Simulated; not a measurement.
# BH₂SF₃: geometry relaxation

The run: geometry relaxation of BH₂SF₃. Method and program: RKS r2SCAN/cc-pVDZ.

The input holds or restrains some coordinates. It belongs to a series of runs on one base structure; here: pulled along the bonds that form and break, towards end B. Figures and captions count atoms from 1; the log counts them from 0 in places.

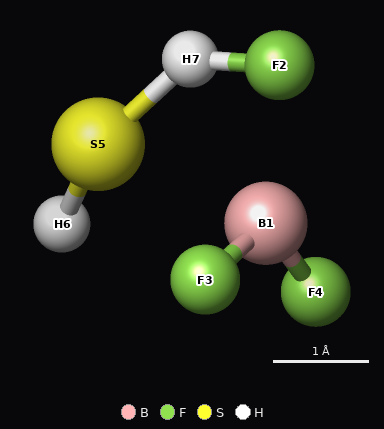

The structure as given in the input (ball-and-stick view, seen at a tilt; atoms are numbered from 1 in the order of the input). Bond lengths as drawn: B–F 1.32 Å, F–H 1.07 Å and H–S 1.40 Å.

### Input file
```yaml
crystal:
  periodic: [false, false, false]
  atoms:
    - { symbol: B, position_ang: [0.0, 0.0, 0.0] }
    - { symbol: F, position_ang: [0.0, 0.0, 1.67] }
    - { symbol: F, position_ang: [1.1431, 0.0, -0.66] }
    - { symbol: F, position_ang: [-1.1431, 0.0, -0.66] }
    - { symbol: S, position_ang: [0.0915, -2.0763, 0.6906] }
    - { symbol: H, position_ang: [-0.666, -2.8867, -0.1635] }
    - { symbol: H, position_ang: [0.047, -1.0665, 1.6601] }
basis:
  gaussian: { orbitals: cc-pVDZ }
hamiltonian:
  xc: r2scan
relax:
  f_tol: 0.15
  max_steps: 25
  restrain:
    - { distance: [0, 4], at: 1.89, k: 30.0 }
    - { distance: [6, 1], at: 0.92, k: 30.0 }
    - { distance: [0, 1], at: 2.52, k: 30.0 }
    - { distance: [6, 4], at: 2.6, k: 30.0 }
```

Run on 2 threads of Intel Xeon @ 2.50GHz (Skylake/Cascade Lake), 12 GiB of memory available, shared host.

Command:
```bash
dft run input.yaml --threads 2 --pin off --max-ram 3072MiB --backend cpu --events-out ev --progress --plain --runs-dir out
```

### The program's output
```
The last accepted step is kept in [file] (removed where the run ends without a failure and the disk answers)
Engine: dft, x86_64-unknown-linux-gnu
Functional definition: r2SCAN
  parameter k0 = 0.174
  parameter k1 = 0.065
  parameter a1 = 4.9479
  exchange = r2scan_x(k0 = k0, k1 = k1, a1 = a1)
  correlation = r2scan_c
929 factors; their error is unknown
mean field evaluation 1: about -19689.3218 eV, gradient 3.9e1 eV
mean field evaluation 2: about -19686.2927 eV, gradient 6.0e1 eV
mean field evaluation 4: about -19691.7854 eV, gradient 1.1e0 eV
mean field evaluation 8: about -19691.7917 eV, gradient 4.8e-2 eV
mean field evaluation 16: about -19691.7415 eV, gradient 7.8e-5 eV
mean field -19691.74154564 eV, -723.6581542605 hartree, gradient 1.2e-5 eV, S^2 0.000000; 0 other end points of the search recorded, 0 dependent functions left out
the calculation of the forces begins
reference -19691.74155343 eV, -723.6581545469 hartree; 25, 25 occupied and 59, 59 virtual orbitals, 929 factors
relax step   1: F+E_penalty+E_count = -19691.74154564 eV  Δ(F+E_penalty+E_count) = +0.000e0 eV  max|allowed force component| = 5.751e0 eV/Å  E_restraint = 34.09401288 eV  max|allowed force component, restraints' pulls added| = 3.154e1 eV/Å  Δτ_max = 0.0000 Å  (29 SCF iters, accepted)
  distance B 0 - S 4 = 2.1901 Å
  distance H 6 - F 1 = 1.0676 Å
  distance B 0 - F 1 = 1.6700 Å
  distance H 6 - S 4 = 1.4006 Å
these checks for a lower state are left out or cut short: starts, cluster_reference, orbital_swaps, neighbouring_geometries, increment
929 factors; their error is unknown
mean field -19693.15539165 eV, -723.7101121429 hartree, gradient 1.4e-5 eV, S^2 0.000000; 0 other end points of the search recorded, 0 dependent functions left out
the calculation of the forces begins
reference -19693.15539930 eV, -723.7101124242 hartree; 25, 25 occupied and 59, 59 virtual orbitals, 929 factors
relax step   2: F+E_penalty+E_count = -19693.15539165 eV  Δ(F+E_penalty+E_count) = -1.414e0 eV  max|allowed force component| = 4.780e0 eV/Å  E_restraint = 16.42142432 eV  max|allowed force component, restraints' pulls added| = 1.952e1 eV/Å  Δτ_max = 0.1982 Å  (35 SCF iters, accepted)
  distance B 0 - S 4 = 2.1061 Å
  distance H 6 - F 1 = 1.0082 Å
  distance B 0 - F 1 = 1.9245 Å
  distance H 6 - S 4 = 1.7720 Å
these checks for a lower state are left out or cut short: starts, cluster_reference, orbital_swaps, neighbouring_geometries, increment
929 factors; their error is unknown
mean field evaluation 32: about -19693.7644 eV, gradient 2.0e-4 eV
mean field -19693.76444793 eV, -723.7324945484 hartree, gradient 9.4e-6 eV, S^2 0.000000; 0 other end points of the search recorded, 0 dependent functions left out
the calculation of the forces begins
reference -19693.76445554 eV, -723.7324948283 hartree; 25, 25 occupied and 59, 59 virtual orbitals, 929 factors
relax step   3: F+E_penalty+E_count = -19693.76444793 eV  Δ(F+E_penalty+E_count) = -6.091e-1 eV  max|allowed force component| = 4.174e0 eV/Å  E_restraint = 5.57992717 eV  max|allowed force component, restraints' pulls added| = 1.141e1 eV/Å  Δτ_max = 0.1947 Å  (34 SCF iters, accepted)
  distance B 0 - S 4 = 2.0072 Å
  distance H 6 - F 1 = 0.9239 Å
  distance B 0 - F 1 = 2.1905 Å
  distance H 6 - S 4 = 2.1003 Å
these checks for a lower state are left out or cut short: starts, cluster_reference, orbital_swaps, neighbouring_geometries, increment
929 factors; their error is unknown
mean field -19694.39552653 eV, -723.7556862591 hartree, gradient 5.1e-6 eV, S^2 0.000000; 0 other end points of the search recorded, 0 dependent functions left out
the calculation of the forces begins
reference -19694.39553420 eV, -723.7556865412 hartree; 25, 25 occupied and 59, 59 virtual orbitals, 929 factors
relax step   4: F+E_penalty+E_count = -19694.39552653 eV  Δ(F+E_penalty+E_count) = -6.311e-1 eV  max|allowed force component| = 1.599e0 eV/Å  E_restraint = 0.62635207 eV  max|allowed force component, restraints' pulls added| = 4.513e0 eV/Å  Δτ_max = 0.1948 Å  (32 SCF iters, accepted)
  distance B 0 - S 4 = 1.9042 Å
  distance H 6 - F 1 = 0.9139 Å
  distance B 0 - F 1 = 2.4390 Å
  distance H 6 - S 4 = 2.4130 Å
these checks for a lower state are left out or cut short: starts, cluster_reference, orbital_swaps, neighbouring_geometries, increment
929 factors; their error is unknown
mean field -19694.60073958 eV, -723.7632276997 hartree, gradient 7.0e-6 eV, S^2 0.000000; 0 other end points of the search recorded, 0 dependent functions left out
the calculation of the forces begins
reference -19694.60074719 eV, -723.7632279794 hartree; 25, 25 occupied and 59, 59 virtual orbitals, 929 factors
relax step   5: F+E_penalty+E_count = -19694.60073958 eV  Δ(F+E_penalty+E_count) = -2.052e-1 eV  max|allowed force component| = 1.217e0 eV/Å  E_restraint = 0.23888464 eV  max|allowed force component, restraints' pulls added| = 3.243e0 eV/Å  Δτ_max = 0.2000 Å  (33 SCF iters, accepted)
  distance B 0 - S 4 = 1.8921 Å
  distance H 6 - F 1 = 0.9449 Å
  distance B 0 - F 1 = 2.4733 Å
  distance H 6 - S 4 = 2.4855 Å
these checks for a lower state are left out or cut short: starts, cluster_reference, orbital_swaps, neighbouring_geometries, increment
929 factors; their error is unknown
mean field -19694.58149726 eV, -723.7625205573 hartree, gradient 2.4e-5 eV, S^2 0.000000; 0 other end points of the search recorded, 0 dependent functions left out
the calculation of the forces begins
reference -19694.58150486 eV, -723.7625208369 hartree; 25, 25 occupied and 59, 59 virtual orbitals, 929 factors
relax step   6: F+E_penalty+E_count = -19694.58149726 eV  Δ(F+E_penalty+E_count) = +1.924e-2 eV  max|allowed force component| = 1.599e0 eV/Å  E_restraint = 0.05886379 eV  max|allowed force component, restraints' pulls added| = 1.901e0 eV/Å  Δτ_max = 0.1951 Å  (33 SCF iters, accepted)
  distance B 0 - S 4 = 1.8588 Å
  distance H 6 - F 1 = 0.9550 Å
  distance B 0 - F 1 = 2.5347 Å
  distance H 6 - S 4 = 2.6389 Å
these checks for a lower state are left out or cut short: starts, cluster_reference, orbital_swaps, neighbouring_geometries, increment
929 factors; their error is unknown
mean field evaluation 64: about -19694.6822 eV, gradient 9.9e-5 eV
mean field -19694.68223053 eV, -723.7662224368 hartree, gradient 2.2e-5 eV, S^2 0.000000; 0 other end points of the search recorded, 0 dependent functions left out
the calculation of the forces begins
reference -19694.68223818 eV, -723.7662227179 hartree; 25, 25 occupied and 59, 59 virtual orbitals, 929 factors
relax step   7: F+E_penalty+E_count = -19694.68223053 eV  Δ(F+E_penalty+E_count) = -1.007e-1 eV  max|allowed force component| = 6.824e-1 eV/Å  E_restraint = 0.01200078 eV  max|allowed force component, restraints' pulls added| = 5.631e-1 eV/Å  Δτ_max = 0.1991 Å  (33 SCF iters, accepted)
  distance B 0 - S 4 = 1.8633 Å
  distance H 6 - F 1 = 0.9294 Å
  distance B 0 - F 1 = 2.5211 Å
  distance H 6 - S 4 = 2.6005 Å
these checks for a lower state are left out or cut short: starts, cluster_reference, orbital_swaps, neighbouring_geometries, increment
929 factors; their error is unknown
mean field -19694.73926570 eV, -723.7683184407 hartree, gradient 2.2e-5 eV, S^2 0.000000; 0 other end points of the search recorded, 0 dependent functions left out
the calculation of the forces begins
reference -19694.73927333 eV, -723.7683187212 hartree; 25, 25 occupied and 59, 59 virtual orbitals, 929 factors
relax step   8: F+E_penalty+E_count = -19694.73926570 eV  Δ(F+E_penalty+E_count) = -5.704e-2 eV  max|allowed force component| = 6.733e-1 eV/Å  E_restraint = 0.01186984 eV  max|allowed force component, restraints' pulls added| = 2.264e-1 eV/Å  Δτ_max = 0.2000 Å  (32 SCF iters, accepted)
  distance B 0 - S 4 = 1.8644 Å
  distance H 6 - F 1 = 0.9312 Å
  distance B 0 - F 1 = 2.5170 Å
  distance H 6 - S 4 = 2.6006 Å
these checks for a lower state are left out or cut short: starts, cluster_reference, orbital_swaps, neighbouring_geometries, increment
929 factors; their error is unknown
mean field -19694.74273022 eV, -723.7684457595 hartree, gradient 1.7e-5 eV, S^2 0.000000; 0 other end points of the search recorded, 0 dependent functions left out
the calculation of the forces begins
reference -19694.74273785 eV, -723.7684460398 hartree; 25, 25 occupied and 59, 59 virtual orbitals, 929 factors
relax step   9: F+E_penalty+E_count = -19694.74273022 eV  Δ(F+E_penalty+E_count) = -3.465e-3 eV  max|allowed force component| = 7.252e-1 eV/Å  E_restraint = 0.01046235 eV  max|allowed force component, restraints' pulls added| = 5.228e-2 eV/Å  Δτ_max = 0.0849 Å  (28 SCF iters, accepted)
  distance B 0 - S 4 = 1.8653 Å
  distance H 6 - F 1 = 0.9287 Å
  distance B 0 - F 1 = 2.5171 Å
  distance H 6 - S 4 = 2.5988 Å
929 factors; their error is unknown
mean field evaluation 96: about -19694.7427 eV, gradient 4.0e-4 eV
```

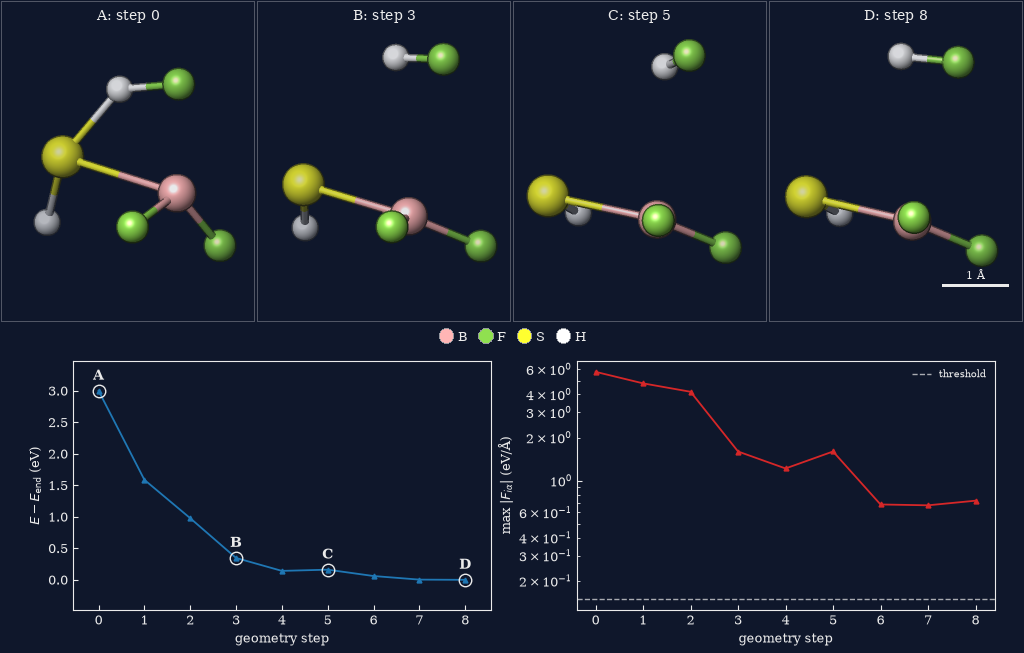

Frames of the restrained relaxation (ball-and-stick view, seen at a tilt) above the curves, on which the letters mark them (the first geometry is step 0 here and step 1 in the log).

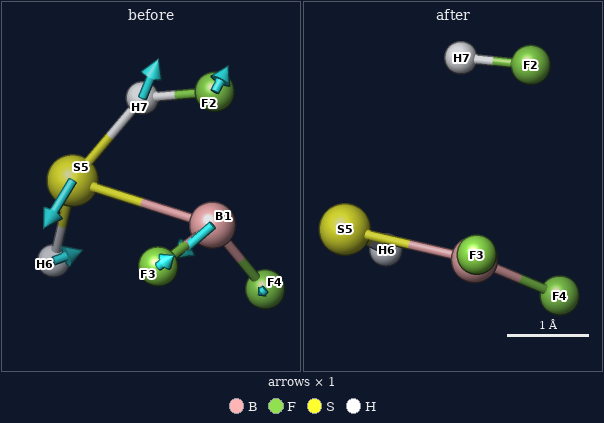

Before (left) and after (right) the restrained relaxation, at one scale (ball-and-stick view, seen at a tilt). The teal arrows give the displacements, at true length. S5 moves most after the best rigid fit: 0.73 Å. By element the largest moves are S 0.73 Å, B 0.68 Å, H 0.56 Å, F 0.39 Å. Among the contacts that change: S5–H7 1.401 → 2.599 Å, B1–S5 2.190 → 1.865 Å, F2–H7 1.068 → 0.929 Å, S5–H6 1.400 → 1.356 Å. Bonds break: S5–H7 (1.40 → 2.60 Å). Among the angles that change: F3–B1–S5 97.0° → 118.5°, F4–B1–S5 101.2° → 120.9°, B1–S5–H6 109.5° → 93.8°. Over 8 geometry steps the energy falls by 3.001 eV. The largest force component goes from 5.8 to 0.73 eV/Å. (Atoms are counted from 1 in the order of the input.)

```
mean field -19694.74273022 eV, -723.7684457595 hartree, gradient 1.7e-5 eV, S^2 0.000000; 1 other end points of the search recorded, 0 dependent functions left out
the calculation of the forces begins
reference -19694.74273785 eV, -723.7684460398 hartree; 25, 25 occupied and 59, 59 virtual orbitals, 929 factors
Total energy: -19694.74273785 eV, -723.7684460398 hartree
Atom 0 at     0.087676    -0.544858    -0.406322 Å, force     0.048020    -0.682080     0.259996 eV/Å
Atom 1 at    -0.146106     0.115286     2.011436 Å, force    -0.074481     0.219015    -0.111733 eV/Å
Atom 2 at     1.145529     0.245183    -0.530982 Å, force     0.015456     0.002917    -0.011850 eV/Å
Atom 3 at    -1.121668    -0.105012    -0.740379 Å, force     0.035785    -0.005917     0.019135 eV/Å
Atom 4 at     0.359706    -2.327572     0.070234 Å, force    -0.094185     0.725187    -0.151740 eV/Å
Atom 5 at    -0.957456    -2.642252    -0.001880 Å, force    -0.006451     0.008238    -0.002098 eV/Å
Atom 6 at     0.104819    -0.770275     2.135093 Å, force     0.075856    -0.267360    -0.001710 eV/Å
Dipole moment:    -0.110472    -0.411164     0.108694 e Å
```

### Trajectory as extended XYZ (Å, eV, eV/Å), 9 frames, from step=1 to step=9
```
7
Properties=species:S:1:pos:R:3:forces:R:3 step=1 energy=-19691.74155
B     0.0000    0.0000    0.0000    0.1321  -5.2356   0.4578
F     0.0000    0.0000    1.6700    0.3255   5.7508  -0.4172
F     1.1431    0.0000   -0.6600    0.6946   2.2860   0.2827
F    -1.1431    0.0000   -0.6600   -0.7204   1.9184   0.3734
S     0.0915   -2.0763    0.6906    1.0700  -4.9889  -3.7927
H    -0.6660   -2.8867   -0.1635   -0.0157   0.7963   1.2057
H     0.0470   -1.0665    1.6601   -1.4861  -0.5271   1.8903
7
Properties=species:S:1:pos:R:3:forces:R:3 step=2 energy=-19693.15539
B     0.0033   -0.1463   -0.0890   -0.0802  -4.7796  -0.0624
F     0.0052    0.0641    1.8240    0.2350   1.0917  -0.7787
F     1.1627    0.0319   -0.6815    0.4811   1.8846   0.3271
F    -1.1607    0.0260   -0.6783   -0.4425   1.5286   0.3368
S     0.1269   -2.1567    0.5263    1.6922   0.6315   0.4683
H    -0.6891   -2.9046   -0.1784   -1.2648  -0.2278  -0.5057
H     0.0242   -0.9439    1.8141   -0.6208  -0.1290   0.2146
7
Properties=species:S:1:pos:R:3:forces:R:3 step=3 energy=-19693.76445
B     0.0047   -0.2887   -0.2054   -0.1454  -4.1743  -0.2342
F     0.0070    0.0985    1.9506    0.1062   1.8728  -0.4600
F     1.1717    0.0544   -0.6842    0.4488   1.5929   0.2167
F    -1.1692    0.0443   -0.6807   -0.3802   1.1561   0.1553
S     0.1694   -2.1993    0.3874    2.3009   1.9247   1.3095
H    -0.7157   -2.9136   -0.1978   -2.1236  -0.7419  -1.1218
H     0.0046   -0.8252    1.9673   -0.2068  -1.6304   0.1344
7
Properties=species:S:1:pos:R:3:forces:R:3 step=4 energy=-19694.39553
B     0.0079   -0.4426   -0.3247    0.1121  -1.5987  -0.5176
F     0.0069    0.1660    2.0371    0.0546   1.3631  -0.3529
F     1.1847    0.0918   -0.6709   -0.7457   0.5601   0.3982
F    -1.1808    0.0636   -0.6693    0.7206   0.0396   0.2944
S     0.2465   -2.2396    0.2580    1.0311   1.0034   0.3488
H    -0.7739   -2.9261   -0.2250   -1.0953  -0.0043  -0.3095
H    -0.0188   -0.7426    2.1319   -0.0773  -1.3632   0.1386
7
Properties=species:S:1:pos:R:3:forces:R:3 step=5 energy=-19694.60074
B     0.0149   -0.4966   -0.3634    0.6383  -1.2173   0.2234
F     0.1738    0.1522    2.0180   -0.4095  -0.4394  -0.0341
F     1.1393    0.2017   -0.5101   -0.4930   0.2271  -0.1295
F    -1.1845   -0.0415   -0.7163    0.3112   0.0245   0.1411
S     0.3363   -2.2827    0.1722   -0.0160   0.9124  -0.1748
H    -0.8594   -2.8272   -0.1195   -0.3523   0.0909  -0.0594
H    -0.1479   -0.7354    2.0561    0.3213   0.4017   0.0333
7
Properties=species:S:1:pos:R:3:forces:R:3 step=6 energy=-19694.58150
B     0.0698   -0.5329   -0.3755    0.7819  -0.8799  -0.1583
F     0.1984    0.0887    2.0785   -0.8272  -0.9033  -0.2009
F     1.1308    0.2377   -0.5887   -0.2032   0.2327   0.0167
F    -1.1566   -0.1153   -0.6692   -0.0519   0.1024   0.2203
S     0.4452   -2.3015    0.0560   -1.5989   0.3305  -0.0627
H    -0.9084   -2.6857    0.0057    1.1231   0.2271  -0.0098
H    -0.3066   -0.7204    2.0305    0.7762   0.8905   0.1947
7
Properties=species:S:1:pos:R:3:forces:R:3 step=7 energy=-19694.68223
B     0.1068   -0.5413   -0.3967   -0.4476  -0.6824   0.4520
F     0.0184    0.1548    2.0248    0.0280   0.2125  -0.0768
F     1.1557    0.1962   -0.7080    0.1526   0.1608   0.0146
F    -1.1302   -0.0551   -0.5338    0.2549  -0.1041  -0.1600
S     0.3733   -2.3051    0.1417    0.2324   0.5343  -0.2483
H    -0.8741   -2.7339   -0.1391   -0.2524   0.0897   0.0305
H    -0.1774   -0.7452    2.1483    0.0321  -0.2108  -0.0120
7
Properties=species:S:1:pos:R:3:forces:R:3 step=8 energy=-19694.73927
B     0.0858   -0.5433   -0.4002    0.2077  -0.6427   0.2470
F    -0.0834    0.1423    2.0158   -0.0437   0.0812  -0.1003
F     1.1505    0.2341   -0.5681   -0.1155  -0.0245   0.0184
F    -1.1305   -0.0992   -0.6988    0.0307   0.0115  -0.0003
S     0.3681   -2.3216    0.0834   -0.1427   0.6733  -0.1632
H    -0.9385   -2.6676   -0.0394    0.0114   0.0327   0.0192
H     0.0205   -0.7742    2.1445    0.0522  -0.1314  -0.0210
7
Properties=species:S:1:pos:R:3:forces:R:3 step=9 energy=-19694.74273
B     0.0877   -0.5449   -0.4063    0.0480  -0.6821   0.2600
F    -0.1461    0.1153    2.0114   -0.0745   0.2190  -0.1117
F     1.1455    0.2452   -0.5310    0.0155   0.0029  -0.0118
F    -1.1217   -0.1050   -0.7404    0.0358  -0.0059   0.0191
S     0.3597   -2.3276    0.0702   -0.0942   0.7252  -0.1517
H    -0.9575   -2.6423   -0.0019   -0.0065   0.0082  -0.0021
H     0.1048   -0.7703    2.1351    0.0759  -0.2674  -0.0017
```

### Summary

```json
{"quantity": "outcome", "value": "converged under the restraints of the input"}
{"quantity": "total energy", "value": "−19694.7427 eV"}
{"quantity": "mean-field energy", "value": "−19694.7427 eV"}
{"quantity": "largest force (length of the vector) at the end, held atoms and coordinates included", "value": "0.747 eV/Å"}
{"quantity": "wall time", "value": "44 s (CPU time 67 s)"}
{"quantity": "peak memory", "value": "0.16 GiB"}
```
